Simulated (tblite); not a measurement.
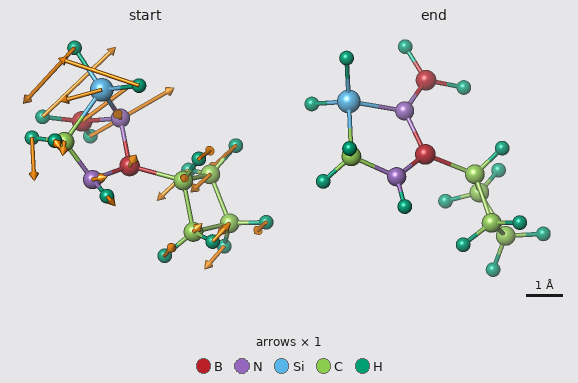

The structure of C$_{5}$H$_{14}$B$_{2}$N$_{2}$Si before (left) and after (right) a relaxation, at one scale. The orange arrows give the displacements, at their true length.

The picture is a ball-and-stick view, seen from a free direction.

Theory: GFN2-xTB geometry optimisation, gas phase (tblite 0.8.0). 

Question: Describe what moved and what it gained.

Answer: After 213 geometry steps the energy has fallen by 2.867 eV. The largest move after the best rigid fit is that of an H atom, 3.06 Å. Largest moves by element: H 3.06 Å, B 2.05 Å, Si 1.28 Å, C 0.90 Å, N 0.56 Å. Among the contacts that change: B–N 1.499 → 1.405 Å, B–N 1.479 → 1.387 Å, B–N 1.530 → 1.470 Å, C–C 1.491 → 1.546 Å. Among the angles between lasting bonds that change: Si–N–B 95.2° → 110.7°, B–N–B 110.9° → 125.9°, B–N–H 111.2° → 125.2°. Among other motions, torsion angles change about C–Si by about 45°.

Run time: the GFN2-xTB geometry optimisation behind this (24 atoms in its input) needed 3.9 s of wall time on one thread of Arm Neoverse N1, with a peak memory of 0.18 GiB. The host was shared with other jobs.
